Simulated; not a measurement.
**SiNH2F (SMILES N[Si]F): the vertical energy of the triplet above the singlet, rung by rung**

SiNH2F has 5 atoms, charge 0, and is taken as a singlet. As SMILES, `N[Si]F`. The shape is that of a PBE0-D4/def2-TZVP optimisation. This is one conformer, not always the lowest.

Quantity: the vertical energy of the triplet above the singlet, in eV. The values are calculated.

```json
{"level": "r2SCAN0/STO-3G", "kind": "hybrid meta-GGA", "program": "unnamed code", "value (eV)": "3.90", "less FCI/STO-3G": "-0.08", "CPU time (all runs)": "7.9 s"}
{"level": "wB97M-V/STO-3G", "kind": "range-separated hybrid", "program": "unnamed code", "value (eV)": "4.31", "less FCI/STO-3G": "+0.33", "CPU time (all runs)": "49 s"}
{"level": "B2PLYP/STO-3G", "kind": "double hybrid", "program": "unnamed code", "value (eV)": "4.09", "less FCI/STO-3G": "+0.11", "CPU time (all runs)": "4.1 s"}
{"level": "RPA@PBE/STO-3G", "kind": "RPA", "program": "unnamed code", "value (eV)": "4.07", "less FCI/STO-3G": "+0.09", "CPU time (all runs)": "4.5 s"}
{"level": "MP2/STO-3G", "kind": "perturbation theory", "program": "unnamed code", "value (eV)": "3.92", "less FCI/STO-3G": "-0.06", "CPU time (all runs)": "0.29 s"}
{"level": "BCCD(T)/STO-3G", "kind": "coupled cluster or CI", "program": "unnamed code", "value (eV)": "3.99", "less FCI/STO-3G": "+0.01", "CPU time (all runs)": "0.6 s"}
{"level": "CCSDT(Q)/STO-3G", "kind": "coupled cluster or CI", "program": "unnamed code", "value (eV)": "3.98", "less FCI/STO-3G": "0.00", "CPU time (all runs)": "2.2 s"}
{"level": "CCSDT/STO-3G", "kind": "coupled cluster or CI", "program": "unnamed code", "value (eV)": "3.97", "less FCI/STO-3G": "-0.01", "CPU time (all runs)": "1.7 s"}
{"level": "FCI/STO-3G", "kind": "exact in the basis", "program": "unnamed code", "value (eV)": "3.98", "less FCI/STO-3G": "0.00", "CPU time (all runs)": "41 s"}
```

FCI/STO-3G is exact within its basis and frozen core, so for wave-function methods in that basis the difference is their error; functionals converge differently with the basis, so for them it is only a difference. The values span 3.90 to 4.31 eV. All rows use very small basis sets, so even the best lies far from the true value. Times are those of the runs behind each value, whatever else they computed, on shared processors: orders of magnitude only.

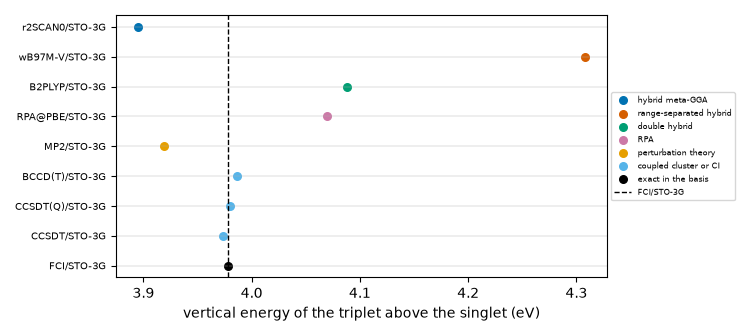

The values of the table, level by level.

Hardware used for the timed runs behind this: one thread of Arm Neoverse V1. The hosts were shared, and the program was a development build.
